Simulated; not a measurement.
**C2H4FNOSi (SMILES CO[SiH](F)C#N): density, localisation and related maps**

Input

```
crystal:
  periodic: [false, false, false]
  atoms:
    - {symbol: C, position_ang: [0.084232, -1.083189, -1.145845]}
    - {symbol: O, position_ang: [0.586712, -0.835974, 0.157184]}
    - {symbol: Si, position_ang: [0.081582, 0.261355, 1.215369]}
    - {symbol: F, position_ang: [-1.369165, -0.048255, 1.774460]}
    - {symbol: C, position_ang: [-0.080356, 1.892884, 0.352344]}
    - {symbol: N, position_ang: [-0.145765, 2.893706, -0.213161]}
    - {symbol: H, position_ang: [0.818180, -1.689659, -1.675349]}
    - {symbol: H, position_ang: [-0.067762, -0.148956, -1.694039]}
    - {symbol: H, position_ang: [-0.860421, -1.629014, -1.093014]}
    - {symbol: H, position_ang: [1.035861, 0.335804, 2.325052]}
basis:
  gaussian: {orbitals: def2-TZVPP}
hamiltonian: {xc: pbe0, dispersion: d4}
output: {orbitals: {seedname: orbitals}}
```

Command:

```sh
dft run in.yaml --threads 4 --pin off --events-out ev --progress --plain --max-ram 10444MiB
```

Geometry: PBE0-D4/def2-TZVP.

Computed with an electronic-structure code, RKS PBE0-D4/def2-TZVPP.

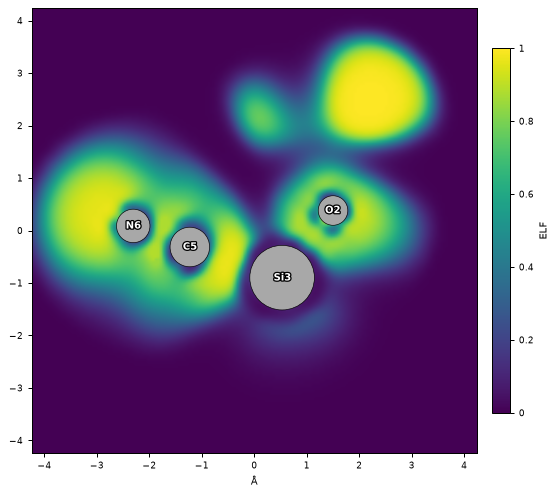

Figure 1. Electron localisation function on the plane of atoms O2, Si3 and C5. Grey discs cover the atomic cores.

### Interpret the plot.

- The plane passes through O, Si, C and N nuclei.
- C–N (1.15 Å): the ELF peaks at about 0.85 between the atoms (a short, multiple covalent bond).
- Si–O (1.61 Å): the ELF peaks at about 0.85 between the atoms; a short, strongly polar bond.
- C–Si (1.85 Å): the ELF peaks at about 0.95 between the atoms, as expected for localised, covalent bonding.
- The ELF also peaks beside N6 and O2, away from the bonds: lone-pair regions.

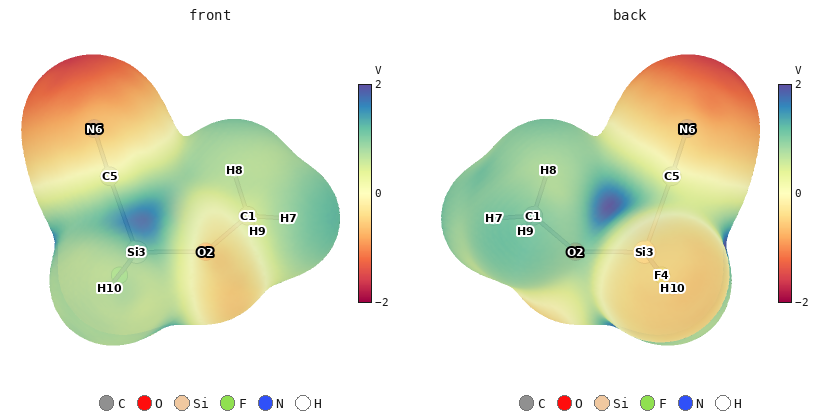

Figure 2. The electrostatic potential painted on the density surface at 0.002 e/bohr³, seen from the front and from behind; red is negative and blue positive.

### Describe the electrostatic potential map.

The most negative region (about −1.5 V) lies over N6, the most positive (about +1.9 V) over Si3. N6 is a likely acceptor of a hydrogen bond.

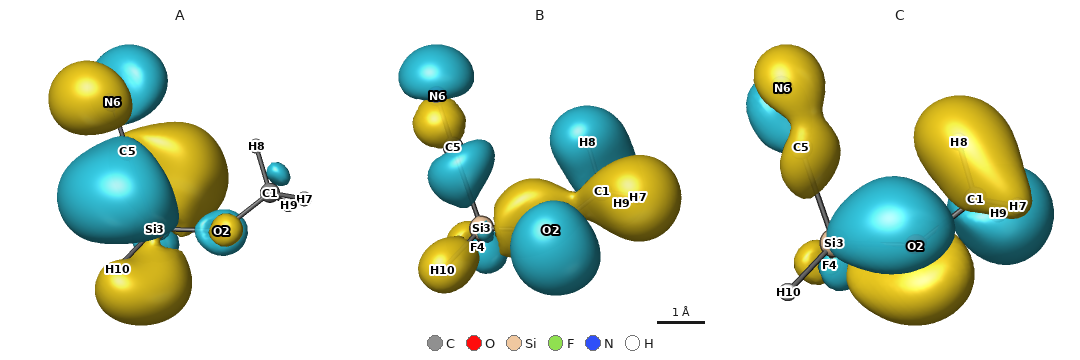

Figure 3. Three frontier orbitals at ±0.08 Å⁻³ᐟ² (yellow and cyan are the two phases), in no order.

### Which picture is the HOMO−1, the HOMO and the LUMO?

B is the HOMO−1 (−9.88 eV). It lies mainly on O2 (about 45 %), C1 (about 15 %), H7 (about 10 %), Si3 (about 5 %) and N6 (about 5 %). C is the HOMO (−9.48 eV). It lies mainly on O2 (about 50 %), C1 (about 15 %), H9 (about 10 %) and H8 (about 5 %). A is the LUMO (−0.90 eV). It lies mainly on Si3 (about 30 %), N6 (about 30 %) and C5 (about 25 %).

### What is the HOMO–LUMO gap?

8.58 eV between the orbital energies.

Time and hardware: a run of the PBE0-D4/def2-TZVPP single point behind this (10 atoms in its input) took 3.1 s (wall time) on 4 threads of Arm Neoverse V1. The host was shared, and the program was a development build.
